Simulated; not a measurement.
# Run report: C₄H₈, geometry relaxation

- system: C₄H₈
- method: MP2/6-31G*, RHF

The geometry comes from this level: PBE0-D4/def2-TZVP. Figures and captions count atoms from 1; the log counts them from 0 in places.

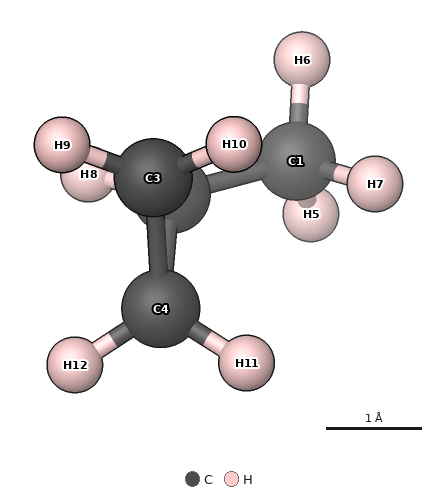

*The starting structure (ball-and-stick view, seen at a tilt; atoms are numbered from 1 in the order of the input).*

Bond lengths as drawn: C–C 1.50 Å and C–H 1.08 to 1.09 Å.

**Key numbers**

```tsv
quantity	value
outcome	converged
total energy	−156.617552 hartree
SCF energy	−156.095366 hartree
MP2 energy	−156.617552 hartree
correlation energy	−0.522186 hartree
basis functions	76
largest force	0.003 eV/Å
SCF solution under orbital rotations	stable
HOMO of the SCF reference	−10.83 eV
LUMO of the SCF reference	6.60 eV
hardware	1 thread of Arm Neoverse V1, 24 GiB of memory available, shared host
wall time	13 s
peak memory	0.16 GiB
```

**The input**
```yaml
crystal:
  periodic: [false, false, false]
  atoms:
    - symbol: C
      position_ang: [-0.930100, 1.036200, -0.440400]
    - symbol: C
      position_ang: [-0.402900, -0.134500, 0.337700]
    - symbol: C
      position_ang: [1.045700, -0.195600, 0.710600]
    - symbol: C
      position_ang: [0.495500, -1.131900, -0.325100]
    - symbol: H
      position_ang: [-1.829400, 0.769600, -1.002800]
    - symbol: H
      position_ang: [-1.181000, 1.872900, 0.217600]
    - symbol: H
      position_ang: [-0.184100, 1.390700, -1.157200]
    - symbol: H
      position_ang: [-1.092100, -0.541300, 1.071500]
    - symbol: H
      position_ang: [1.317400, -0.603500, 1.676300]
    - symbol: H
      position_ang: [1.683100, 0.612900, 0.371600]
    - symbol: H
      position_ang: [0.763100, -0.952500, -1.360100]
    - symbol: H
      position_ang: [0.391900, -2.178100, -0.065700]
basis:
  gaussian:
    orbitals: "6-31G*"
total_charge: 0
correlation:
  method: mp2
relax:
  f_tol: 0.002
output: {orbitals: {seedname: orbitals}}
```

Launched with:
```bash
dft run input.yaml --threads 1 --pin off --max-ram 3480MiB --events-out events.jsonl --progress --plain --runs-dir runs
```

**Log**
```
The last accepted step is kept in runs//last_step.txt (removed where the run ends without a failure and the disk answers)
Functional definition: HF
  name "HF"
  exchange = exact_x
  correlation = 0
these checks for a lower state are left out or cut short: cluster_reference
934 factors; integrals over basis functions are off by at most 3.6e-4 eV
mean field evaluation 1: about -4245.4424 eV, gradient 2.7e1 eV
mean field evaluation 2: about -4245.4395 eV, gradient 2.7e1 eV
mean field evaluation 4: about -4247.5494 eV, gradient 3.1e0 eV
mean field evaluation 8: about -4247.5757 eV, gradient 3.5e-3 eV
mean field -4247.57573713 eV, -156.0955292292 hartree, gradient 2.7e-6 eV, S^2 0.000000; 0 other end points of the search recorded, 0 dependent functions left out
4 core orbitals not correlated: weight in the atoms' cores, before any rotation towards them, 1.000 or more for the frozen orbitals, at most 0.000 for the correlated occupied ones
reference -4247.57573713 eV, -156.0955292292 hartree; 12, 12 occupied and 60, 60 virtual orbitals, 934 factors
second order -14.20173406 eV of doubles, -0.00000000 eV of singles
the calculation of the forces begins
relax step   1: F+E_penalty+E_count = -4261.77747119 eV  Δ(F+E_penalty+E_count) = +0.000e0 eV  max|allowed force component| = 1.709e-1 eV/Å  Δτ_max = 0.0000 Å  (38 SCF iters, accepted)
these checks for a lower state are left out or cut short: starts, cluster_reference, orbital_swaps, neighbouring_geometries, increment
934 factors; integrals over basis functions are off by at most 3.6e-4 eV
mean field evaluation 16: about -4247.5731 eV, gradient 2.5e-6 eV
mean field -4247.57314617 eV, -156.0954340132 hartree, gradient 8.9e-6 eV, S^2 0.000000; 0 other end points of the search recorded, 0 dependent functions left out
4 core orbitals not correlated: weight in the atoms' cores, before any rotation towards them, 1.000 or more for the frozen orbitals, at most 0.000 for the correlated occupied ones
reference -4247.57314617 eV, -156.0954340132 hartree; 12, 12 occupied and 60, 60 virtual orbitals, 934 factors
second order -14.20714708 eV of doubles, -0.00000000 eV of singles
the calculation of the forces begins
relax step   2: F+E_penalty+E_count = -4261.78029325 eV  Δ(F+E_penalty+E_count) = -2.822e-3 eV  max|allowed force component| = 7.582e-2 eV/Å  Δτ_max = 0.0052 Å  (29 SCF iters, accepted)
these checks for a lower state are left out or cut short: starts, cluster_reference, orbital_swaps, neighbouring_geometries, increment
934 factors; integrals over basis functions are off by at most 3.6e-4 eV
mean field -4247.57130517 eV, -156.0953663579 hartree, gradient 8.9e-6 eV, S^2 0.000000; 0 other end points of the search recorded, 0 dependent functions left out
4 core orbitals not correlated: weight in the atoms' cores, before any rotation towards them, 1.000 or more for the frozen orbitals, at most 0.000 for the correlated occupied ones
reference -4247.57130517 eV, -156.0953663579 hartree; 12, 12 occupied and 60, 60 virtual orbitals, 934 factors
second order -14.20939082 eV of doubles, -0.00000000 eV of singles
the calculation of the forces begins
relax step   3: F+E_penalty+E_count = -4261.78069600 eV  Δ(F+E_penalty+E_count) = -4.028e-4 eV  max|allowed force component| = 6.767e-3 eV/Å  Δτ_max = 0.0028 Å  (28 SCF iters, accepted)
these checks for a lower state are left out or cut short: starts, cluster_reference, orbital_swaps, neighbouring_geometries, increment
934 factors; integrals over basis functions are off by at most 3.6e-4 eV
mean field -4247.57128531 eV, -156.0953656280 hartree, gradient 5.6e-6 eV, S^2 0.000000; 0 other end points of the search recorded, 0 dependent functions left out
4 core orbitals not correlated: weight in the atoms' cores, before any rotation towards them, 1.000 or more for the frozen orbitals, at most 0.000 for the correlated occupied ones
reference -4247.57128531 eV, -156.0953656280 hartree; 12, 12 occupied and 60, 60 virtual orbitals, 934 factors
second order -14.20941301 eV of doubles, -0.00000000 eV of singles
the calculation of the forces begins
mean field evaluation 32: about -4247.5713 eV, gradient 5.6e-6 eV
relax step   4: F+E_penalty+E_count = -4261.78069833 eV  Δ(F+E_penalty+E_count) = -2.327e-6 eV  max|allowed force component| = 1.890e-3 eV/Å  Δτ_max = 0.0010 Å  (21 SCF iters, accepted)
```

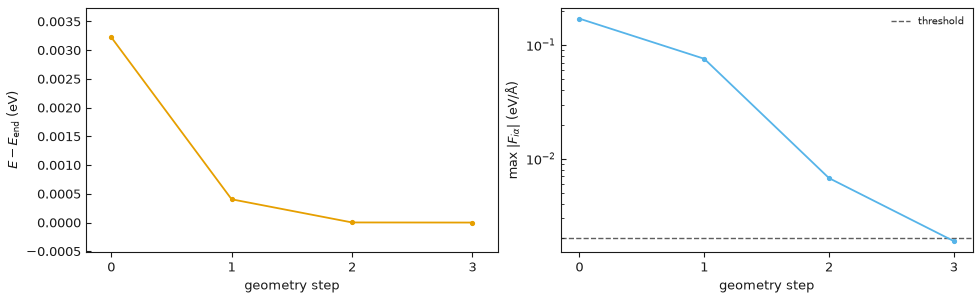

*Progress of the relaxation, step by step (the first geometry is step 0 here and step 1 in the log).*

Over 3 geometry steps the energy falls by 0.003 eV. Largest force component: 0.17 eV/Å at the start, 0.0019 eV/Å at the end. The atom that moves furthest after the best rigid fit is C1 (0.008 Å). By element the largest moves are C 0.008 Å, H 0.007 Å. Among the contacts that change: C1–C2 1.501 → 1.508 Å, C2–C3 1.497 → 1.504 Å. (Atoms are counted from 1 in the order of the input.)

```
these checks for a lower state are left out or cut short: cluster_reference
934 factors; integrals over basis functions are off by at most 3.6e-4 eV
mean field -4247.57128531 eV, -156.0953656280 hartree, gradient 5.6e-6 eV, S^2 0.000000; 1 other end points of the search recorded, 0 dependent functions left out
4 core orbitals not correlated: weight in the atoms' cores, before any rotation towards them, 1.000 or more for the frozen orbitals, at most 0.000 for the correlated occupied ones
reference -4247.57128531 eV, -156.0953656280 hartree; 12, 12 occupied and 60, 60 virtual orbitals, 934 factors
second order -14.20941301 eV of doubles, -0.00000000 eV of singles
the calculation of the forces begins
Total energy: -4261.78069833 eV, -156.6175519247 hartree
Atom 0 at    -0.935261     1.041660    -0.442675 Å, force     0.000249    -0.001547     0.001609 eV/Å
Atom 1 at    -0.404997    -0.134424     0.338785 Å, force    -0.000446    -0.000914     0.000856 eV/Å
Atom 2 at     1.049925    -0.195780     0.712981 Å, force    -0.001015     0.000240    -0.000402 eV/Å
Atom 3 at     0.497417    -1.135871    -0.327049 Å, force    -0.000726     0.000655     0.000527 eV/Å
Atom 4 at    -1.834683     0.771597    -1.005346 Å, force     0.000216    -0.000542    -0.000416 eV/Å
Atom 5 at    -1.184386     1.877932     0.218441 Å, force     0.000549     0.000261     0.000247 eV/Å
Atom 6 at    -0.184519     1.392042    -1.158369 Å, force     0.000056     0.001890    -0.001668 eV/Å
Atom 7 at    -1.095592    -0.541920     1.074041 Å, force    -0.000177    -0.000291     0.000201 eV/Å
Atom 8 at     1.321936    -0.602714     1.681415 Å, force    -0.000462     0.000111    -0.000091 eV/Å
Atom 9 at     1.689213     0.614057     0.374293 Å, force     0.001351     0.000507     0.000129 eV/Å
Atom 10 at     0.765750    -0.957215    -1.364022 Å, force     0.000599    -0.000632    -0.001143 eV/Å
Atom 11 at     0.392297    -2.184465    -0.068495 Å, force    -0.000194     0.000264     0.000151 eV/Å
Dipole moment:    -0.020281     0.005534     0.005768 e Å
Checks for a lower state left out: cluster_reference
```

**Trajectory as extended XYZ (Å, eV, eV/Å), 4 frames, from step=1 to step=4**
```
12
Properties=species:S:1:pos:R:3:forces:R:3 step=1 energy=-4261.77747
C    -0.9301    1.0362   -0.4404   -0.1069   0.1624  -0.0934
C    -0.4029   -0.1345    0.3377   -0.1489  -0.0061   0.0858
C     1.0457   -0.1956    0.7106    0.1709   0.0662   0.1078
C     0.4955   -1.1319   -0.3251    0.0398  -0.1518  -0.1431
H    -1.8294    0.7696   -1.0028   -0.0360  -0.0256  -0.0234
H    -1.1810    1.8729    0.2176   -0.0031   0.0320   0.0408
H    -0.1841    1.3907   -1.1572    0.0494  -0.0030  -0.0237
H    -1.0921   -0.5413    1.0715   -0.0568  -0.0237   0.0519
H     1.3174   -0.6035    1.6763    0.0292  -0.0144   0.0736
H     1.6831    0.6129    0.3716    0.0539   0.0546  -0.0066
H     0.7631   -0.9525   -1.3601    0.0177  -0.0071  -0.0723
H     0.3919   -2.1781   -0.0657   -0.0093  -0.0835   0.0026
12
Properties=species:S:1:pos:R:3:forces:R:3 step=2 energy=-4261.78029
C    -0.9338    1.0396   -0.4416   -0.0342   0.0714  -0.0468
C    -0.4037   -0.1344    0.3381   -0.0758  -0.0034   0.0431
C     1.0486   -0.1959    0.7121    0.0722   0.0308   0.0462
C     0.4970   -1.1345   -0.3264    0.0155  -0.0652  -0.0617
H    -1.8333    0.7710   -1.0046   -0.0045  -0.0102  -0.0006
H    -1.1835    1.8765    0.2183    0.0015   0.0008   0.0113
H    -0.1847    1.3918   -1.1579    0.0118  -0.0017  -0.0047
H    -1.0943   -0.5415    1.0729   -0.0123  -0.0086   0.0143
H     1.3204   -0.6026    1.6800    0.0068  -0.0054   0.0187
H     1.6877    0.6137    0.3739    0.0146   0.0132  -0.0040
H     0.7650   -0.9563   -1.3630    0.0065  -0.0003  -0.0182
H     0.3918   -2.1825   -0.0678   -0.0020  -0.0214   0.0025
12
Properties=species:S:1:pos:R:3:forces:R:3 step=3 energy=-4261.78070
C    -0.9353    1.0417   -0.4426   -0.0005   0.0046  -0.0042
C    -0.4049   -0.1343    0.3386   -0.0032   0.0009   0.0012
C     1.0499   -0.1958    0.7129    0.0068   0.0027   0.0051
C     0.4974   -1.1359   -0.3270    0.0012  -0.0067  -0.0057
H    -1.8348    0.7715   -1.0052    0.0006  -0.0004   0.0007
H    -1.1846    1.8779    0.2187    0.0004  -0.0011   0.0001
H    -0.1851    1.3929   -1.1586   -0.0009  -0.0022   0.0024
H    -1.0957   -0.5418    1.0739    0.0021   0.0000  -0.0010
H     1.3219   -0.6025    1.6815   -0.0019  -0.0013  -0.0007
H     1.6899    0.6136    0.3744   -0.0027   0.0001  -0.0012
H     0.7663   -0.9579   -1.3640   -0.0013   0.0023   0.0012
H     0.3921   -2.1845   -0.0685   -0.0006   0.0013   0.0020
12
Properties=species:S:1:pos:R:3:forces:R:3 step=4 energy=-4261.78070
C    -0.9353    1.0417   -0.4427    0.0002  -0.0015   0.0016
C    -0.4050   -0.1344    0.3388   -0.0004  -0.0009   0.0009
C     1.0499   -0.1958    0.7130   -0.0010   0.0002  -0.0004
C     0.4974   -1.1359   -0.3270   -0.0007   0.0007   0.0005
H    -1.8347    0.7716   -1.0053    0.0002  -0.0005  -0.0004
H    -1.1844    1.8779    0.2184    0.0005   0.0003   0.0002
H    -0.1845    1.3920   -1.1584    0.0001   0.0019  -0.0017
H    -1.0956   -0.5419    1.0740   -0.0002  -0.0003   0.0002
H     1.3219   -0.6027    1.6814   -0.0005   0.0001  -0.0001
H     1.6892    0.6141    0.3743    0.0014   0.0005   0.0001
H     0.7658   -0.9572   -1.3640    0.0006  -0.0006  -0.0011
H     0.3923   -2.1845   -0.0685   -0.0002   0.0003   0.0002
```

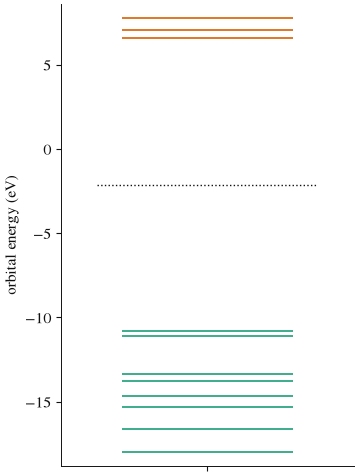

*Orbital energies near the frontier (SCF reference); the dotted line parts filled from empty levels, and levels within 0.02 eV of each other stand side by side.*

Highest filled −10.83 eV, lowest empty 6.60 eV, 17.43 eV apart.
